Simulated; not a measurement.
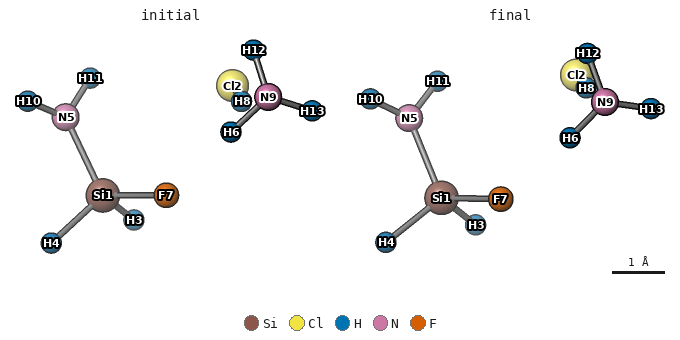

The structure of SiN$_{2}$H$_{8}$ClF before (left) and after (right) a relaxation, at one scale.

The picture is a ball-and-stick view, seen at a tilt.

The run was meant to prepare an end point of a later path (reaction) calculation, from a guessed geometry; whether the relaxed structure still is that end point isn't judged here.

Computed with an electronic-structure code, RKS BHLYP-D4/def2-SVP. Set-up: no spin polarisation; force threshold 0.03 eV/Å; at most 50 steps.

What changed between the two?

The energy falls by 1.05 kcal/mol in 12 accepted moves (13 points after the start). The largest force component goes from 0.6 to 0.02 eV/Å. The line search rejected the trial step at point 8 of the run, counted from 0. The largest move after the best rigid fit is that of H8, 0.29 Å. By element the largest moves are H 0.29 Å, Cl 0.23 Å, N 0.20 Å, F 0.20 Å, Si 0.10 Å. Some distances before and after: Si1–F7 1.659 → 1.638 Å, Cl2–H8 1.309 → 1.297 Å, H6–N9 1.013 → 1.008 Å. Bond angles that change, for instance: H6–N9–H12 110.3° → 113.4°, H12–N9–H13 109.7° → 112.5°.

Cost: the BHLYP-D4/def2-SVP relaxation behind this (13 atoms in its input) took 31 s (wall time) on 2 threads of Intel Xeon 6975P-C (Granite Rapids), with a peak memory of 0.29 GiB. The host was shared, and the program was a development build.
